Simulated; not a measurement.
## Single-point calculation, with input and output: CdTe

CdTe (F-43m, 2 atoms in the cell), computed with DFT, r2SCAN, plane waves, PAW, no spin polarisation.

The structure was built on a prototype by a generator. The geometry comes from this level: r2SCAN. It belongs to a series of runs on one base structure; here: scf.occupations = fixed. Figures and captions count atoms from 1; the log counts them from 0 in places.

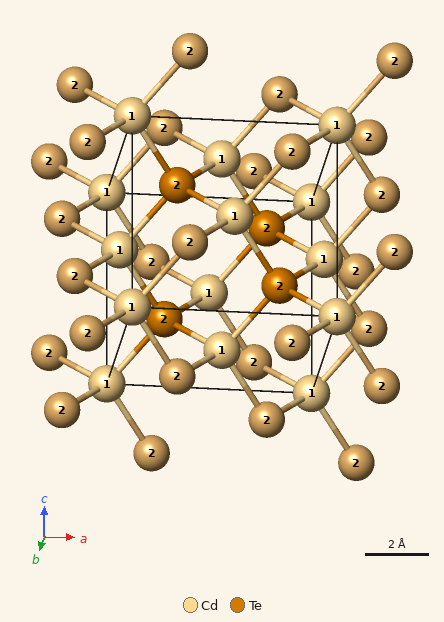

Fig. 1: The structure (ball-and-stick view of the cell 4 times as large as that of the calculation, set on its symmetry axes, seen at an oblique angle; neighbours outside the cell are drawn fainter; atoms are numbered from 1 in the order of the input). Near neighbours in the crystal (not all of them lie inside the picture): Cd has 4 Te at 2.84 Å; Te has 4 Cd at 2.84 Å.

Input file:
```yaml
crystal:
  lattice:
    - [0.0, 3.2799551172, 3.2799551172]
    - [3.2799551172, 0.0, 3.2799551172]
    - [3.2799551172, 3.2799551172, 0.0]
  atoms:
    - { symbol: Cd, position: [0.0, 0.0, 0.0] }
    - { symbol: Te, position: [0.25, 0.25, 0.25] }
kpoints:
  mp_grid: { grid: [4, 4, 4] }
hamiltonian:
  xc: r2scan
scf:
  occupations: { method: fixed }
  n_extra_bands: 4
output:
  forces: true
  stress: true
  eigenvalues: true
```

Launch command:
```bash
dft run input.yaml --threads 4 --pin off --max-ram 3686MiB --backend cpu --events-out ev --progress --plain --runs-dir out
```

Log:
```
scf.n_extra_bands = 4 over 18 filled bands (N_el = 36.0): the run solves 22 bands
Engine: dft, aarch64-unknown-linux-gnu
Pseudopotentials: kind: paw
Pseudopotential: Cd, paw, valence charge 20, recommended cutoff 500 eV (meta_gga), Cd.paw
Pseudopotential: Te, paw, valence charge 16, recommended cutoff 500 eV (meta_gga), Te.paw
Functional definition: r2SCAN
  parameter k0 = 0.174
  parameter k1 = 0.065
  parameter a1 = 4.9479
  exchange = r2scan_x(k0 = k0, k1 = k1, a1 = a1)
  correlation = r2scan_c
Crystal: 2 atoms, lattice volume = 70.572 Å³
Basis set: ecut = 500 eV, 1807 PW (Γ), exchange–correlation on 144×144×144 points (64 copies of the dense FFT grid, shifted against one another)
Bands: 22, of which v1, the nominal top of the filled ones, is band 18 counted from 1 (17 counted from 0)
Symmetry: 24 space group operations
Space group: F-43m (ITA 216), of the structure as read, at distance tolerance 4.1e-5 Å
k-points: 8 of 64 (time reversal used)
Non-local potential: Cd, projectors of the file, l = 0: 3, l = 1: 2, l = 2: 2, l = 3: 1
Non-local potential: Te, projectors of the file, l = 0: 2, l = 1: 2, l = 2: 2, l = 3: 2
PAW form: soft (Blöchl's): semilocal exchange-correlation on the pseudo side does not see the compensation charge
PAW frozen core: Cd, regenerated for the run's functional (the file was generated under x = pbe(κ = 0.804, μ = 0.2195149727645171), c = pbe(β = 0.06672455060314922))
PAW frozen core: Te, regenerated for the run's functional (the file was generated under x = pbe(κ = 0.804, μ = 0.2195149727645171), c = pbe(β = 0.06672455060314922))
PAW one-centre angular grid: Cd, 590 points (default); XC on 160 Gauss nodes
PAW one-centre angular grid: Te, 590 points (default); XC on 160 Gauss nodes
Initial density: superposition of atomic densities (neutral atoms: chi_scale 0, normalization atom), corrected by the library's trained network
Initial wavefunctions: pseudopotential atomic-orbital guess
Functional: x = r2scan, c = r2scan; τ floored in thin density (d = 2e-4 eV/Å³)
SCF iter   1: F=—  HF=-15264.082429 eV  |F-HF|=—  |Δ(HF+E_count)|=         —  Δρ=4.55e-3  dr2=7.82e-3  dr2_τ=1.11e-2  ethr=1.77e-3  ⟨swp⟩=4.8  Hψ=698  notcnv=0  defer=11
preconditioner: auto → none  [insulator: Δε(μ)=1.115 eV  Ē_g=11.878 eV  n_scr=14 (ndim 8)  ℏωp=18.8 eV  f_vac=0.200  ε∞_Penn≈3.5]
SCF iter   2: F=—  HF=-15264.089257 eV  |F-HF|=—  |Δ(HF+E_count)|=   6.83e-3  Δρ=2.26e-3  dr2=1.54e-3  dr2_τ=3.51e-4  ethr=2.17e-5  ⟨swp⟩=3.0  Hψ=350  notcnv=0  defer=12
SCF iter   3: F=—  HF=-15264.090251 eV  |F-HF|=—  |Δ(HF+E_count)|=   9.94e-4  Δρ=8.96e-4  dr2=4.11e-4  dr2_τ=2.17e-5  ethr=4.29e-6  ⟨swp⟩=2.1  Hψ=270  notcnv=0  defer=12
SCF iter   4: F=—  HF=-15264.090254 eV  |F-HF|=—  |Δ(HF+E_count)|=   3.18e-6  Δρ=9.92e-5  dr2=2.45e-6  dr2_τ=3.05e-7  ethr=1.14e-6  ⟨swp⟩=2.0  Hψ=330  notcnv=0  defer=12
SCF iter   5: F=—  HF=-15264.090241 eV  |F-HF|=—  |Δ(HF+E_count)|=   1.31e-5  Δρ=2.40e-5  dr2=2.16e-7  dr2_τ=2.83e-8  ethr=6.79e-9  ⟨swp⟩=2.0  Hψ=292  notcnv=0
SCF iter   6: F=-15264.090241 eV  HF=-15264.090241 eV  |F-HF|=1.90e-9  |Δ(HF+E_count)|=   6.64e-8  Δρ=6.68e-6  dr2=1.30e-8  dr2_τ=7.29e-10  ethr=2.78e-10  ⟨swp⟩=7.5  Hψ=870  notcnv=0
SCF 1 converged in 6 iterations: F = -15264.090241 eV  dr2 = 1.30e-8
  greatest PAW one-centre occupation: 1.001 electrons in one spin orbital (limit 2), on the Cd atom at site 0 (counted from 0), in its partial waves of l = 1
SCF converged after 6 iterations
Free energy (F): -15264.090241 eV
Harris-Foulkes:  -15264.090241 eV  (|F-HF|=1.90e-9)
Internal energy: -15264.090241 eV  (E = F + TS)
E sigma→0 (E₀):  -15264.090241 eV
Fermi energy:    6.724485 eV
--- Per-component energies (eV) ---
  E_band       = -841.534392
  E_kinetic    = 685.380936
  E_local      = -5501.195116  (includes V_loc(G=0)·N_el)
  E_nonlocal   = -275.567268
  E_hartree    = 2768.293955
  E_xc         = -283.219384
  E_vxc        = -357.250142  (∫ρ·V_xc dr)
  E_paw        = -8793.133863  (= ΣΔE_a)
  E_vpaw       = -953.691264  (= ΣTr[D̂ρ^β])
  E_aug_tail   = -0.000032  (compensation charges beyond the density's cutoff)
  E_vtau       = 24.205225  (kinetic-family band-sum trace: ∫τ·v_τ [+ j·A + Jᵃ·Aᵃ] dr)
  E_ewald      = -3864.369553
  E_core_change = -0.279915  (= ΣΔE_core)
  E_smearing   = -0.000000  (= −TS)
  E_closure    = -0.000000  (closes the sum)
  Σ components = -15264.090241   (vs F -15264.090241, Δ=0.00e0)
--- Forces (eV/Å), atoms counted from 1 ---
  atom   1  Cd     0.00000000    -0.00000000    -0.00000000
  atom   2  Te    -0.00000000     0.00000000     0.00000000
  max |Σ_I F_I| component: 1.39e-16 eV/Å
--- Stress (GPa, compression-positive) ---
        0.148614       0.000000      -0.000000
        0.000000       0.148614       0.000000
       -0.000000       0.000000       0.148614
  P = ⅓ Tr σ = 0.1486 GPa (1.486 kbar)
--- Band table (eV; the first three rows and the last of 8) ---
  k-point 0: bands = ["-98.1627", "-58.3155", "-58.3155", "-58.3155", "-29.9356", "-29.9356", "-29.9356", "-29.9255", "-29.9255", "-4.5800", "-1.7773", "-1.7773", "-1.7773", "-1.5272", "-1.5272", "6.7245", "6.7245", "6.7245", "7.8767", "11.7886", "11.7886", "11.7886"]
  k-point 1: bands = ["-98.1627", "-58.3156", "-58.3155", "-58.3155", "-29.9357", "-29.9355", "-29.9355", "-29.9255", "-29.9255", "-4.3919", "-1.7434", "-1.7434", "-1.5715", "-1.5272", "-1.5272", "4.1122", "6.3215", "6.3215", "9.0747", "12.3203", "12.3203", "12.4272"]
  k-point 2: bands = ["-98.1627", "-58.3156", "-58.3155", "-58.3155", "-29.9357", "-29.9353", "-29.9353", "-29.9254", "-29.9254", "-4.2094", "-1.7166", "-1.7166", "-1.5189", "-1.5189", "-1.1727", "2.4443", "5.9896", "5.9896", "8.9151", "12.3348", "12.3348", "14.0740"]
  k-point 7: bands = ["-98.1627", "-58.3156", "-58.3156", "-58.3156", "-29.9356", "-29.9355", "-29.9350", "-29.9255", "-29.9252", "-4.0996", "-1.6600", "-1.6535", "-1.5536", "-1.5258", "-0.9588", "2.6911", "4.4854", "4.6367", "11.2605", "11.6670", "12.7673", "13.4420"]
```

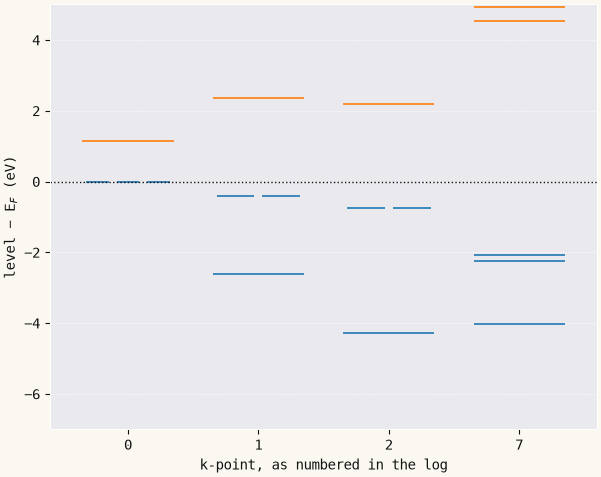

Fig. 2: Kohn–Sham levels near the Fermi level (dotted) at the few k-points that the log prints; levels within 0.02 eV of each other stand side by side. Among these points the highest filled and lowest empty levels are 1.15 eV apart, which is the gap on the mesh.

Key numbers:

| quantity | value |
| --- | --- |
| outcome | converged |
| space group (tolerance 0.01 Å) | F-43m (216) |
| electrons treated | 36 |
| free energy | −15264.0902 eV |
| Fermi energy | 6.724 eV |
| gap on the k-point mesh | 1.15 eV |
| pressure | 0.15 GPa |
| largest force (length of the vector) | under 0.001 eV/Å |
| hardware | 4 threads of Arm Neoverse V1, 24 GiB of memory available, shared host |
| wall time | 1.3 s (CPU time 4.2 s) |
| peak memory | 0.52 GiB |

Remarks:

Settings chosen away from the usual ones: scf.occupations = fixed.
